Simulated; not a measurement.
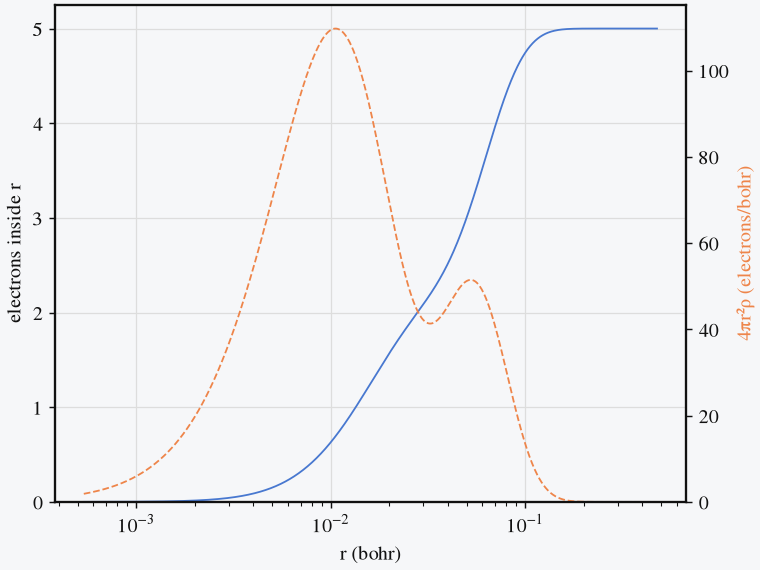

The Np⁸⁸⁺ ion; electrons: [He] 2s2 2p1. The calculation used the in-house radial solver at this level: non-relativistic Kohn-Sham, PBE, spin-unpolarised, spherical densities, point nucleus.

The plot shows the number of electrons inside radius r (solid) and the radial density 4πr²ρ (dashed).

> Describe it and give its main numbers.

The count levels off at 5 electrons. Half of them lie within 0.0397 bohr, 90 % within 0.0866 bohr and 99 % within 0.129 bohr. The radial density has a minimum at 0.0326 bohr, where the count stands at 2.2; this parts the shells that the density resolves.

The run behind this took 0.03 s of wall time on one thread (processor not recorded).
